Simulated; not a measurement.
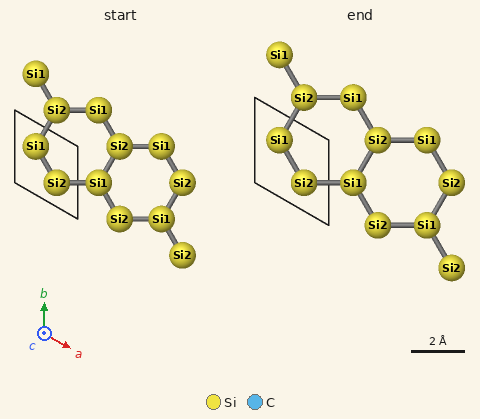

The structure of a crystal of SiC2 (a generated structure, set up in P6/mmm) (coarse preliminary run) before (left) and after (right) a relaxation, at one scale.

Style: ball-and-stick. Shown: the cell of the calculation, repeated 3 × 2 × 1 with one cell outlined, along the c axis.

Level of theory: DFT PBE, scalar-relativistic, plane waves, PAW. (plane-wave cutoff 420 eV; k-point mesh 6 × 6 × 2; occupations gaussian; smearing width 0.1 eV; no spin polarisation; cell and atoms relaxed; force threshold 0.04 eV/Å; at most 70 steps)

### Summarise the run.

Over 8 accepted moves (10 points after the start) the energy falls by 7.656 eV per cell of the calculation. Largest force component: 0.017 eV/Å at the start, 0.0018 eV/Å at the end. The pressure goes from 73.58 to −0.03 GPa. At 2 points the geometry stayed and the basis and grid were re-selected for the new cell (energy shift of 0.222 eV per cell of the calculation at most each time). The largest moves relative to the cell, 0.097 Å, are those of C atoms. Si stays in place. The drawn cell changes as follows: a = b 2.763 → 3.244 Å (+17.4 %), c 12.351 → 12.517 Å (+1.3 %); the volume changes by +39.7 %. Near-neighbour distances that change, for instance: Si–Si 2.763 → 3.244 Å, Si–Si 1.595 → 1.873 Å, C–C 1.595 → 1.873 Å. The space group stays P6/mmm (No. 191). The run took 11 s on 1 thread of Intel(R) Xeon(R) 6975P-C (Granite Rapids), on a shared host, peak memory 0.39 GiB.

Limits of the set-up: the k-point mesh may be coarse for a cell with partly filled bands.
